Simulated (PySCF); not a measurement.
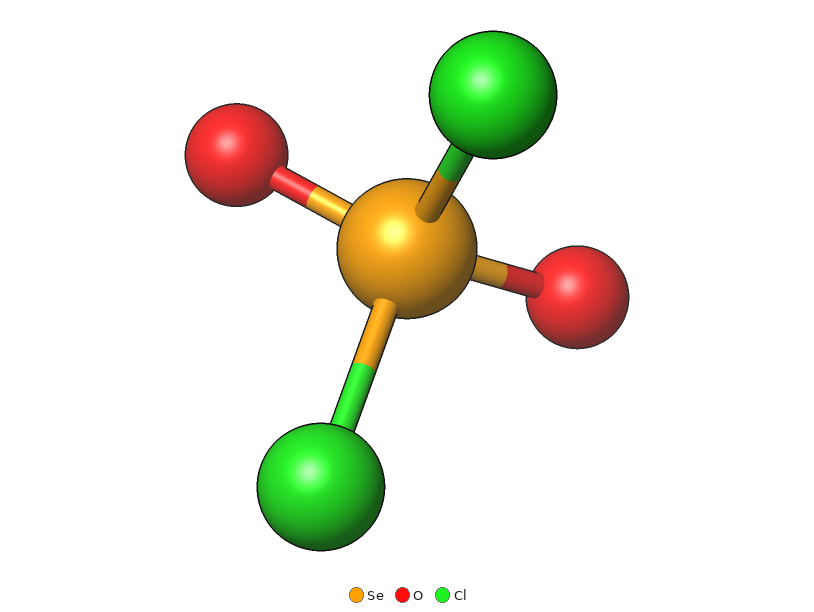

Ball-and-stick drawing of a structure.

**Count the atoms of each element.**

SeCl2O2, 5 atoms: 1 selenium, 2 chlorine and 2 oxygen.

**How many sets of symmetry-equivalent atoms are there?**

3: 1 Se, 2 O, 2 Cl.

The parts below concern this one geometry. Atoms keep their numbers from picture to picture. The computed structure is the end point of a PBE0/def2-SVP optimisation.

### Dipole moment

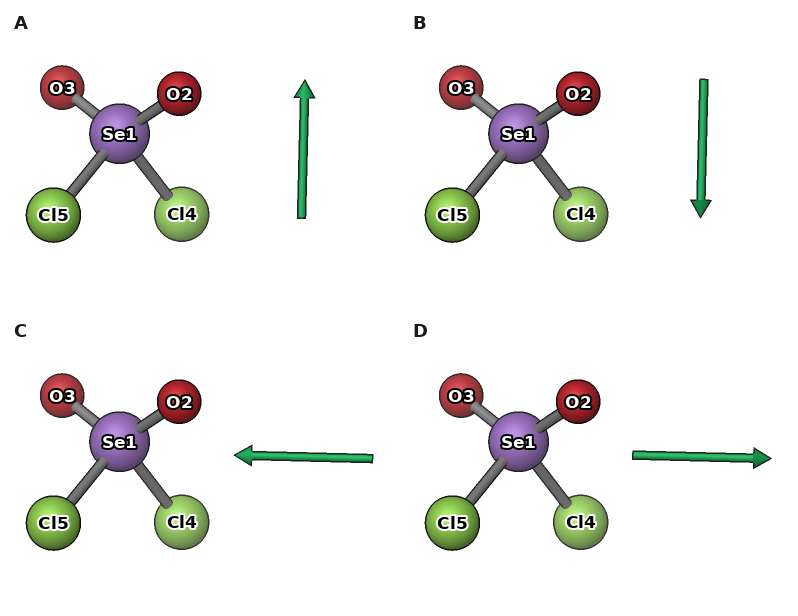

The same molecule four times, each with an arrow. Properties computed with RKS-based PBE0, Se def2-SVP, O def2-SVP, Cl def2-SVP; non-relativistic; density fitting (PySCF 2.14.0).

**Which arrow points along the dipole moment, from the negative to the positive end?**

B. The dipole moment is 1.71 D; it points from the side of O2, O3 to the side of Cl4, Cl5 (the outermost atoms at the two ends).

### Thermal motion

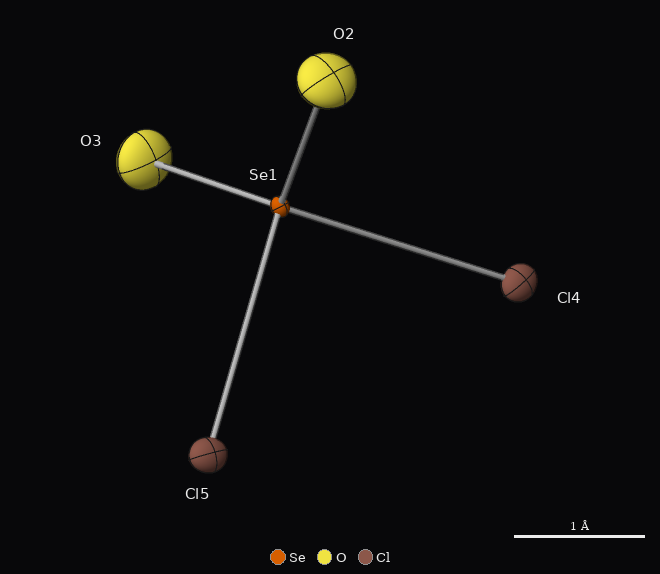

Displacement ellipsoids at the 50 % level, enlarged 3 times, from the internal vibrations of the free molecule (harmonic, no overall translation or rotation; no half-axis is drawn under 0.075 Å). Vibrations computed with RKS-based PBE0, Se def2-SVP, O def2-SVP, Cl def2-SVP; non-relativistic; density fitting (PySCF 2.14.0). Temperature: 0 K (zero-point motion alone).

Give the displacement parameters, one line for each set of equivalent atoms.

```json
{"atom": "Se1", "U_eq (Å²)": "0.00029", "rms amplitudes (Å)": "0.016, 0.017, 0.019"}
{"atom": "O2, O3", "U_eq (Å²)": "0.0022", "rms amplitudes (Å)": "0.032, 0.050, 0.056"}
{"atom": "Cl4, Cl5", "U_eq (Å²)": "0.00094", "rms amplitudes (Å)": "0.023, 0.030, 0.037"}
```

### Charges

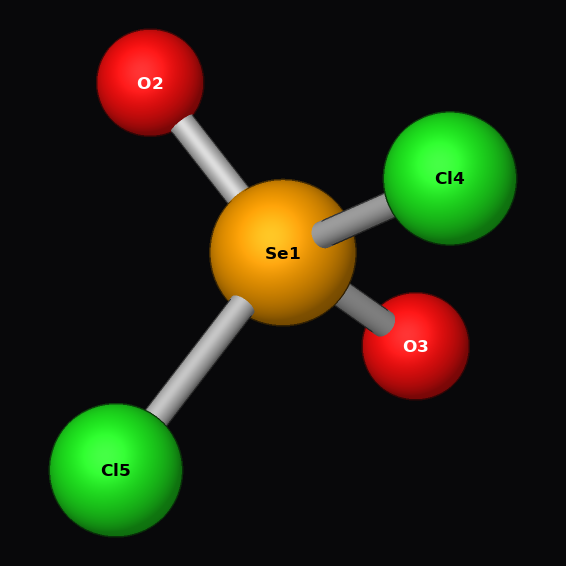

The questions are on atomic polar tensor charges. Properties computed with RKS-based PBE0, Se def2-SVP, O def2-SVP, Cl def2-SVP; non-relativistic; density fitting (PySCF 2.14.0).

List the atomic polar tensor charges.

```tsv
atom	value (e)
Se1	2.14
O2	−0.63
O3	−0.63
Cl4	−0.44
Cl5	−0.44
```

Timing: the PySCF run behind this (5 atoms in its input) took 27 s on 4 threads (processor not recorded).
